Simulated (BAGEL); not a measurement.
# HF/STO-3G (density fitting with qzvpp-jkfit) run of Si2H5Cl (SMILES [SiH3][SiH2]Cl)

Aim: the energy change on altering one bond length of Si2H5Cl at HF/STO-3G (density fitting with qzvpp-jkfit), from 2 runs. 

Program for the calculation: BAGEL 1.2.2.

## (1) Starting point

The species is Si2H5Cl (8 atoms), meant as a singlet with charge 0. SMILES: `[SiH3][SiH2]Cl`. The coordinates come from a PBE0-D4/def2-TZVP relaxation.

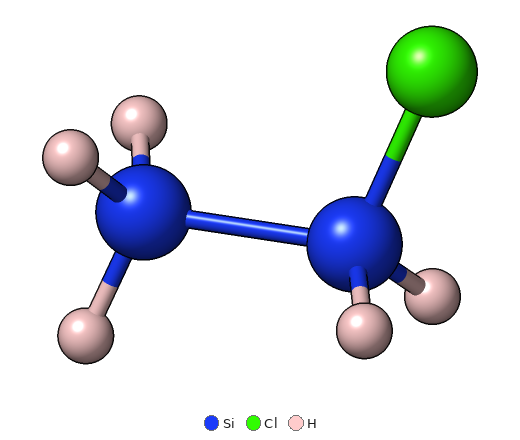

Viewed from a chosen angle; silicon blue, chlorine green, hydrogen pink.

## (2) A single-point energy at HF/STO-3G (density fitting with qzvpp-jkfit)

Contents of input.json:

```json
{ "bagel" : [

{
  "title" : "molecule",
  "basis" : "sto-3g",
  "df_basis" : "qzvpp-jkfit",
  "angstrom" : true,
  "geometry" : [
    { "atom" : "Si", "xyz" : [   -0.706500,    0.881800,   -0.390300 ] },
    { "atom" : "Si", "xyz" : [    0.573400,   -0.938800,    0.325900 ] },
    { "atom" : "Cl", "xyz" : [    2.431600,   -0.252900,    0.908000 ] },
    { "atom" : "H", "xyz" : [   -2.053000,    0.410100,   -0.813000 ] },
    { "atom" : "H", "xyz" : [   -0.034300,    1.540700,   -1.540000 ] },
    { "atom" : "H", "xyz" : [   -0.854500,    1.855700,    0.722100 ] },
    { "atom" : "H", "xyz" : [   -0.041800,   -1.622800,    1.491400 ] },
    { "atom" : "H", "xyz" : [    0.777200,   -1.930900,   -0.759900 ] }
  ]
},
{ "title" : "hf" },
{ "title" : "print", "file" : "orbitals.molden", "orbitals" : true }

]}
```

Launch:

```
BAGEL_NUM_THREADS=1 BAGEL input.json > input.out
```

Output:

```text
* using 1 threads per process

  ===============================================================
  ===============================================================

  *** Geometry ***

  { "atom" : "Si", "xyz" : [     -1.335092,      1.666360,     -0.737560 ] },
  { "atom" : "Si", "xyz" : [      1.083569,     -1.774075,      0.615862 ] },
  { "atom" : "Cl", "xyz" : [      4.595058,     -0.477912,      1.715871 ] },
  { "atom" : "H", "xyz" : [     -3.879608,      0.774977,     -1.536347 ] },
  { "atom" : "H", "xyz" : [     -0.064818,      2.911501,     -2.910178 ] },
  { "atom" : "H", "xyz" : [     -1.614771,      3.506765,      1.364571 ] },
  { "atom" : "H", "xyz" : [     -0.078991,     -3.066648,      2.818338 ] },
  { "atom" : "H", "xyz" : [      1.468695,     -3.648872,     -1.436003 ] },

  Number of auxiliary basis functions:      474

  Since a DF basis is specified, we compute 2- and 3-index integrals:
    o Being stored without compression. Storage requirement is 0.004 GB

  Number of basis functions:       32
  Number of electrons      :       50

    * METHOD: MOLECULE                             0.26

  *** RHF ***

  === Nuclear Repulsion ===
   191.5082617889

      * DIIS with orbital gradients will be used.

  === RHF iteration (sto-3g) ===
      0      -1028.71689325          0.00837581           0.03
      1      -1028.75757503          0.00148740           0.03
      2      -1028.75878808          0.00036238           0.03
      3      -1028.75889047          0.00003198           0.03
      4      -1028.75889138          0.00000598           0.03
      5      -1028.75889141          0.00000110           0.03
      6      -1028.75889141          0.00000016           0.03
      7      -1028.75889141          0.00000003           0.03
      8      -1028.75889141          0.00000001           0.03
    * SCF iteration converged.

    * Permanent dipole moment:
           (    1.139133,     0.228986,     0.382484) a.u.

    * METHOD: HF                                   0.41

    * METHOD: PRINT                                0.01

  ===============================================================
```

Run time: 0.85 s. Hardware: 1 thread of Arm Neoverse N1, shared host; peak memory 0.081 GiB.

## (3) The distorted shape

Contents of hf.json:

```json
{ "bagel": [

{
  "title": "molecule",
  "basis": "sto-3g",
  "df_basis": "qzvpp-jkfit",
  "angstrom": "true",
  "geometry": [
    { "atom": "Si", "xyz": [      -0.614201,       0.984421,      -0.565162 ] },
    { "atom": "Si", "xyz": [       0.665699,      -0.836179,       0.151038 ] },
    { "atom": "Cl", "xyz": [       2.523899,      -0.150279,       0.733138 ] },
    { "atom": "H", "xyz": [      -1.960701,       0.512721,      -0.987862 ] },
    { "atom": "H", "xyz": [       0.057999,       1.643321,      -1.714862 ] },
    { "atom": "H", "xyz": [      -0.762201,       1.958321,       0.547238 ] },
    { "atom": "H", "xyz": [      -0.041800,      -1.622800,       1.491400 ] },
    { "atom": "H", "xyz": [       0.869499,      -1.828279,      -0.934762 ] }
  ]
},

{
  "title": "hf"
},

{
  "title": "print",
  "file": "orbitals.molden",
  "orbitals": "true"
}

]}
```

Launch:

```
BAGEL_NUM_THREADS=1 BAGEL hf.json > hf.out
```

Output:

```text
* using 1 threads per process

  ===============================================================
  ===============================================================

  *** Geometry ***

  { "atom" : "Si", "xyz" : [     -1.160672,      1.860286,     -1.068001 ] },
  { "atom" : "Si", "xyz" : [      1.257989,     -1.580149,      0.285420 ] },
  { "atom" : "Cl", "xyz" : [      4.769478,     -0.283986,      1.385430 ] },
  { "atom" : "H", "xyz" : [     -3.705188,      0.968902,     -1.866789 ] },
  { "atom" : "H", "xyz" : [      0.109602,      3.105427,     -3.240620 ] },
  { "atom" : "H", "xyz" : [     -1.440351,      3.700690,      1.034130 ] },
  { "atom" : "H", "xyz" : [     -0.078991,     -3.066648,      2.818338 ] },
  { "atom" : "H", "xyz" : [      1.643115,     -3.454947,     -1.766444 ] },

  Number of auxiliary basis functions:      474

  Since a DF basis is specified, we compute 2- and 3-index integrals:
    o Being stored without compression. Storage requirement is 0.004 GB

  Number of basis functions:       32
  Number of electrons      :       50

    * METHOD: MOLECULE                             0.26

  *** RHF ***

  === Nuclear Repulsion ===
   190.5423871114

      * DIIS with orbital gradients will be used.

  === RHF iteration (sto-3g) ===
      0      -1028.68136525          0.00919121           0.03
      1      -1028.72757741          0.00177088           0.03
      2      -1028.72916856          0.00043105           0.03
      3      -1028.72931331          0.00004007           0.03
      4      -1028.72931467          0.00000770           0.03
      5      -1028.72931472          0.00000140           0.03
      6      -1028.72931472          0.00000020           0.03
      7      -1028.72931472          0.00000004           0.03
      8      -1028.72931472          0.00000001           0.03
    * SCF iteration converged.

    * Permanent dipole moment:
           (    1.114280,     0.195390,     0.429892) a.u.

    * METHOD: HF                                   0.40

    * METHOD: PRINT                                0.01

  ===============================================================
```

It took 0.83 s on 1 thread of Arm Neoverse N1, shared host; peak memory 0.081 GiB.

## (4) What came out

Level: HF/STO-3G (density fitting with qzvpp-jkfit).

| quantity | value |
| --- | --- |
| first shape: total energy | -1028.75889 Eh |
| first shape: dipole moment | 3.11 D |
| first shape: HOMO energy | -8.88 eV |
| first shape: LUMO energy | 9.13 eV |
| first shape: HOMO–LUMO gap | 18.01 eV |
| distorted shape: total energy | -1028.72931 Eh |
| distorted shape: dipole moment | 3.08 D |
| distorted shape: HOMO energy | -8.81 eV |
| distorted shape: LUMO energy | 8.74 eV |
| distorted shape: HOMO–LUMO gap | 17.54 eV |
| energy change with the Si2–H7 bond stretched from 1.485 to 1.708 Å | 0.805 eV |

**Reading.** With the Si2–H7 bond stretched from 1.485 to 1.708 Å the energy rises by 0.80 eV (77.7 kJ/mol). The first shape isn't relaxed at this level, so the change isn't measured from a minimum. The minimal basis adds a large error of its own.
